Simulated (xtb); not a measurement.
**Run report: C₂H₃BO, geometry relaxation (part 1 of 3)**

C₂H₃BO, SMILES OC1=CB1, computed with GFN2-xTB (xtb 6.7.1).

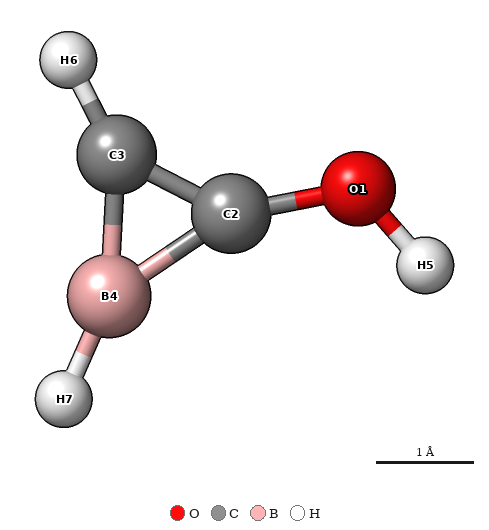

*The structure as given in the input (ball-and-stick view, seen on its broad side; atoms are numbered from 1 in the order of the input).*

Bond lengths as drawn: B–C 1.47 to 1.53 Å, B–H 1.17 Å, C–C 1.33 Å, C–H 1.10 Å, C–O 1.34 Å and H–O 1.05 Å.

**Input (start.xyz)**
```
7

O     -1.69884     0.24501     0.04778
C     -0.37142     0.08555     0.09376
C      0.59420    -0.42617     0.85628
B      1.05404     0.01223    -0.46393
H     -2.15433     0.62209    -0.82317
H      0.81094    -0.87984     1.83460
H      1.78189     0.22451    -1.35409
```

**File .CHRG**
```
0
```

**File .UHF**
```
0
```

**File xtb.inp**
```
$opt
   hessian=lindh-d2
$end
```

Hardware: 1 thread of Intel Xeon @ 2.70GHz, 189 GiB of memory available, shared host.

Launched with:
```bash
xtb start.xyz --input xtb.inp -o normal --gfn 2 | tee run.log
```

**Log**
```
* xtb version 6.7.1
   ID    Z sym.   atoms
    1    8 O      1
    2    6 C      2, 3
    3    5 B      4
    4    1 H      5-7

           -------------------------------------------------
          |                Calculation Setup                |
           -------------------------------------------------

          program call               : xtb start.xyz --input xtb.inp -o normal --gfn 2
          coordinate file            : start.xyz
          omp threads                :                     1

           -------------------------------------------------
          |                 G F N 2 - x T B                 |
           -------------------------------------------------

      * Hamiltonian:
        H0-scaling (s, p, d)           1.850000    2.230000    2.230000
        zeta-weighting                 0.500000
      * Dispersion:
        s8                             2.700000
        a1                             0.520000
        a2                             5.000000
        s9                             5.000000
      * Repulsion:
        kExp                           1.500000    1.000000
        rExp                           1.000000
      * Coulomb:
        alpha                          2.000000
        third order                    shell-resolved
        anisotropic                    true
        a3                             3.000000
        a5                             4.000000
        cn-shift                       1.200000
        cn-exp                         4.000000
        max-rad                        5.000000

          ...................................................
          :                      SETUP                      :
          :.................................................:
          :  # basis functions                  19          :
          :  # atomic orbitals                  19          :
          :  # shells                           11          :
          :  # electrons                        20          :
          :  max. iterations                   250          :
          :  Hamiltonian                  GFN2-xTB          :
          :  restarted?                      false          :
          :  GBSA solvation                  false          :
          :  PC potential                    false          :
          :  electronic temp.          300.0000000     K    :
          :  accuracy                    1.0000000          :
          :  -> integral cutoff          0.2500000E+02      :
          :  -> integral neglect         0.1000000E-07      :
          :  -> SCF convergence          0.1000000E-05 Eh   :
          :  -> wf. convergence          0.1000000E-03 e    :
          :  Broyden damping             0.4000000          :
          :  net charge                          0          :
          :  unpaired electrons                  0          :
          ...................................................

 iter      E             dE          RMSdq      gap      omega  full diag
   1    -11.0685769 -0.110686E+02  0.965E+00    4.72       0.0  T
   2    -11.1080457 -0.394688E-01  0.674E+00    4.67       1.0  T
   3    -11.0489166  0.591291E-01  0.369E+00    4.24       1.0  T
   4    -11.1497402 -0.100824E+00  0.109E+00    5.01       1.0  T
   5    -11.1533148 -0.357458E-02  0.623E-01    4.93       1.0  T
   6    -11.1529387  0.376137E-03  0.309E-01    5.02       1.0  T
   7    -11.1535596 -0.620893E-03  0.130E-01    5.00       1.0  T
   8    -11.1536384 -0.788122E-04  0.367E-02    4.98       1.0  T
   9    -11.1536461 -0.765837E-05  0.176E-02    4.99       2.1  T
  10    -11.1536485 -0.248157E-05  0.464E-03    4.99       8.1  T
  11    -11.1536487 -0.201601E-06  0.845E-04    4.99      44.7  T
  12    -11.1536487 -0.316100E-08  0.325E-04    4.99     116.3  T

   *** convergence criteria satisfied after 12 iterations ***

         #    Occupation            Energy/Eh            Energy/eV
      -------------------------------------------------------------
         1        2.0000           -0.7042326             -19.1631
       ...           ...                  ...                  ...
         4        2.0000           -0.5492325             -14.9454
         5        2.0000           -0.5144074             -13.9977
         6        2.0000           -0.4979355             -13.5495
         7        2.0000           -0.4630464             -12.6001
         8        2.0000           -0.4092196             -11.1354
         9        2.0000           -0.3995049             -10.8711
        10        2.0000           -0.3642775              -9.9125 (HOMO)
        11                         -0.1809311              -4.9234 (LUMO)
        12                         -0.1740763              -4.7369
        13                         -0.0388080              -1.0560
        14                          0.0138243               0.3762
        15                          0.1492338               4.0609
       ...                                ...                  ...
        19                          0.8146625              22.1681
      -------------------------------------------------------------
                  HL-Gap            0.1833464 Eh            4.9891 eV
             Fermi-level           -0.2726043 Eh           -7.4179 eV

 SCC (total)                   0 d,  0 h,  0 min,  0.003 sec
 SCC setup                      ...        0 min,  0.000 sec (  2.893%)
 Dispersion                     ...        0 min,  0.000 sec (  2.068%)
 classical contributions        ...        0 min,  0.000 sec (  0.450%)
 integral evaluation            ...        0 min,  0.000 sec ( 12.805%)
 iterations                     ...        0 min,  0.002 sec ( 53.990%)
 molecular gradient             ...        0 min,  0.001 sec ( 24.111%)
 printout                       ...        0 min,  0.000 sec (  3.348%)

         :::::::::::::::::::::::::::::::::::::::::::::::::::::
         ::                     SUMMARY                     ::
         :::::::::::::::::::::::::::::::::::::::::::::::::::::
         :: total energy             -11.014931346313 Eh    ::
         :: gradient norm              0.094974244281 Eh/a0 ::
         :: HOMO-LUMO gap              4.989109215144 eV    ::
         ::.................................................::
         :: SCC energy               -11.153648075889 Eh    ::
         :: -> isotropic ES            0.039018860884 Eh    ::
         :: -> anisotropic ES          0.004418419943 Eh    ::
         :: -> anisotropic XC          0.003086006614 Eh    ::
         :: -> dispersion             -0.002534648302 Eh    ::
         :: repulsion energy           0.138716729576 Eh    ::
         :: add. restraining           0.000000000000 Eh    ::
         :: total charge              -0.000000000000 e     ::
         :::::::::::::::::::::::::::::::::::::::::::::::::::::

      -----------------------------------------------------------
     |                   =====================                   |
     |                        A N C O P T                        |
     |                   =====================                   |
     |               Approximate Normal Coordinate               |
     |                Rational Function Optimizer                |
      -----------------------------------------------------------
      -----------------------------------------------------------
     |                   =====================                   |
     |                        A N C O P T                        |
     |                   =====================                   |
     |               Approximate Normal Coordinate               |
     |                Rational Function Optimizer                |
      -----------------------------------------------------------

          ...................................................
          :                      SETUP                      :
          :.................................................:
          :   optimization level            normal          :
          :   max. optcycles                   200          :
          :   ANC micro-cycles                  20          :
          :   degrees of freedom                15          :
          :.................................................:
          :   RF solver                   davidson          :
          :   write xtbopt.log                true          :
          :   linear?                        false          :
          :   energy convergence         0.5000000E-05 Eh   :
          :   grad. convergence          0.1000000E-02 Eh/α :
          :   maxmium RF displ.          1.0000000          :
          :   Hlow (freq-cutoff)         0.1000000E-01      :
          :   Hmax (freq-cutoff)         5.0000000          :
          :   S6 in model hess.         20.0000000          :
          ...................................................

generating ANC from exact Hessian ...
Using Lindh-Hessian
 Shifting diagonal of input Hessian by    8.0380893488744779E-003
 Lowest  eigenvalues of input Hessian
    0.000000    0.000000    0.000000    0.000000    0.000000    0.000000
    0.010000    0.015800    0.043403    0.085393    0.091517    0.145733
    0.287660    0.330107    0.449886    0.535199    0.677797    1.094890
 Highest eigenvalues
    0.535199    0.677797    1.094890    1.363126    1.626306    2.313512

........................................................................
.............................. CYCLE    1 ..............................
........................................................................

 iter      E             dE          RMSdq      gap      omega  full diag
   1    -11.1536487 -0.111536E+02  0.223E-04    4.99       0.0  T
   2    -11.1536487 -0.888534E-10  0.209E-04    4.99     181.2  T
   3    -11.1536487 -0.364079E-09  0.458E-05    4.99     825.4  T
     SCC iter.                  ...        0 min,  0.001 sec
     gradient                   ...        0 min,  0.001 sec
 * total energy  :   -11.0149313 Eh     change       -0.1229079E-09 Eh
   gradient norm :     0.0949744 Eh/α   predicted     0.0000000E+00 (-100.00%)
   displ. norm   :     0.2083399 α      lambda       -0.1190594E-01
   maximum displ.:     0.1472688 α      in ANC's #6, #3, #5, ...

........................................................................
.............................. CYCLE    2 ..............................
........................................................................

 iter      E             dE          RMSdq      gap      omega  full diag
   1    -11.1677474 -0.111677E+02  0.321E-01    5.01       0.0  T
   2    -11.1677858 -0.384079E-04  0.206E-01    5.02       1.0  T
   3    -11.1677692  0.165517E-04  0.572E-02    5.02       1.0  T
   4    -11.1677850 -0.157299E-04  0.278E-02    5.02       1.4  T
   5    -11.1677895 -0.452109E-05  0.529E-03    5.02       7.2  T
   6    -11.1677895 -0.910641E-08  0.112E-03    5.02      33.8  T
   7    -11.1677895  0.179556E-08  0.771E-04    5.02      49.0  T
   8    -11.1677895 -0.388167E-08  0.127E-04    5.02     298.6  T
     SCC iter.                  ...        0 min,  0.001 sec
     gradient                   ...        0 min,  0.001 sec
 * total energy  :   -11.0237200 Eh     change       -0.8788690E-02 Eh
   gradient norm :     0.0458615 Eh/α   predicted    -0.6211367E-02 ( -29.33%)
   displ. norm   :     0.3080275 α      lambda       -0.6315324E-02
   maximum displ.:     0.2351340 α      in ANC's #1, #6, #4, ...

........................................................................
.............................. CYCLE    3 ..............................
........................................................................

 iter      E             dE          RMSdq      gap      omega  full diag
   1    -11.1775271 -0.111775E+02  0.988E-01    5.02       0.0  T
   2    -11.1775473 -0.202787E-04  0.602E-01    5.02       1.0  T
   3    -11.1773881  0.159234E-03  0.155E-01    5.02       1.0  T
   4    -11.1775685 -0.180383E-03  0.212E-02    5.02       1.8  T
   5    -11.1775686 -0.142021E-06  0.566E-03    5.02       6.7  T
   6    -11.1775686 -0.198006E-08  0.188E-03    5.02      20.1  T
   7    -11.1775686 -0.371308E-08  0.124E-03    5.02      30.4  T
   8    -11.1775687 -0.929942E-08  0.305E-04    5.02     123.7  T
   9    -11.1775687 -0.106118E-09  0.890E-05    5.02     424.9  T
     SCC iter.                  ...        0 min,  0.001 sec
     gradient                   ...        0 min,  0.001 sec
 * total energy  :   -11.0253572 Eh     change       -0.1637208E-02 Eh
   gradient norm :     0.0249671 Eh/α   predicted    -0.3457264E-02 ( 111.17%)
   displ. norm   :     0.3333332 α      lambda       -0.3107575E-02
   maximum displ.:     0.3276244 α      in ANC's #1, #5, #6, ...

........................................................................
.............................. CYCLE    4 ..............................
........................................................................

 iter      E             dE          RMSdq      gap      omega  full diag
   1    -11.1785009 -0.111785E+02  0.125E+00    5.03       0.0  T
   2    -11.1785191 -0.181678E-04  0.765E-01    5.03       1.0  T
   3    -11.1785196 -0.534209E-06  0.474E-02    5.03       1.0  T
   4    -11.1785289 -0.930944E-05  0.255E-02    5.03       1.5  T
   5    -11.1785299 -0.103725E-05  0.467E-03    5.03       8.1  T
   6    -11.1785300 -0.512973E-07  0.269E-03    5.03      14.1  T
   7    -11.1785301 -0.507827E-07  0.660E-04    5.03      57.3  T
   8    -11.1785301 -0.738787E-10  0.411E-05    5.03     919.6  T
     SCC iter.                  ...        0 min,  0.001 sec
     gradient                   ...        0 min,  0.001 sec
 * total energy  :   -11.0255882 Eh     change       -0.2309644E-03 Eh
   gradient norm :     0.0229566 Eh/α   predicted    -0.1726428E-02 ( 647.49%)
   displ. norm   :     0.1584855 α      lambda       -0.1949248E-02
   maximum displ.:     0.1341251 α      in ANC's #1, #2, #6, ...

........................................................................
.............................. CYCLE    5 ..............................
........................................................................

 iter      E             dE          RMSdq      gap      omega  full diag
   1    -11.1757019 -0.111757E+02  0.530E-01    5.06       0.0  T
   2    -11.1757065 -0.461256E-05  0.325E-01    5.05       1.0  T
   3    -11.1757053  0.117956E-05  0.249E-02    5.06       1.5  T
   4    -11.1757086 -0.327847E-05  0.128E-02    5.05       2.9  T
   5    -11.1757090 -0.361592E-06  0.384E-03    5.05       9.8  T
   6    -11.1757090 -0.343201E-07  0.203E-03    5.05      18.7  T
   7    -11.1757090 -0.201857E-07  0.502E-04    5.05      75.3  T
   8    -11.1757090 -0.321776E-09  0.173E-04    5.05     218.2  T
     SCC iter.                  ...        0 min,  0.001 sec
     gradient                   ...        0 min,  0.001 sec
 * total energy  :   -11.0264277 Eh     change       -0.8395246E-03 Eh
   gradient norm :     0.0103617 Eh/α   predicted    -0.9991040E-03 (  19.01%)
   displ. norm   :     0.0494823 α      lambda       -0.2171678E-03
   maximum displ.:     0.0339251 α      in ANC's #1, #3, #2, ...

........................................................................
.............................. CYCLE    6 ..............................
........................................................................

 iter      E             dE          RMSdq      gap      omega  full diag
   1    -11.1768484 -0.111768E+02  0.142E-01    5.06       0.0  T
   2    -11.1768494 -0.923106E-06  0.866E-02    5.06       1.0  T
   3    -11.1768418  0.753295E-05  0.312E-02    5.05       1.2  T
   4    -11.1768504 -0.853035E-05  0.391E-03    5.06       9.7  T
   5    -11.1768504  0.388358E-09  0.242E-03    5.06      15.6  T
   6    -11.1768504 -0.191296E-07  0.111E-03    5.06      33.9  T
   7    -11.1768504 -0.296158E-08  0.274E-04    5.06     138.1  T
   8    -11.1768504 -0.970974E-10  0.797E-05    5.06     474.2  T
     SCC iter.                  ...        0 min,  0.001 sec
     gradient                   ...        0 min,  0.001 sec
 * total energy  :   -11.0265322 Eh     change       -0.1044675E-03 Eh
   gradient norm :     0.0028200 Eh/α   predicted    -0.1088490E-03 (   4.19%)
   displ. norm   :     0.0279244 α      lambda       -0.3309265E-04
   maximum displ.:     0.0208295 α      in ANC's #2, #3, #1, ...

........................................................................
.............................. CYCLE    7 ..............................
........................................................................
```

Time and hardware: the xtb run behind this (7 atoms in its input) took 0.06 s on one thread of Intel Xeon at 2.7 GHz. The machine was shared with other jobs.
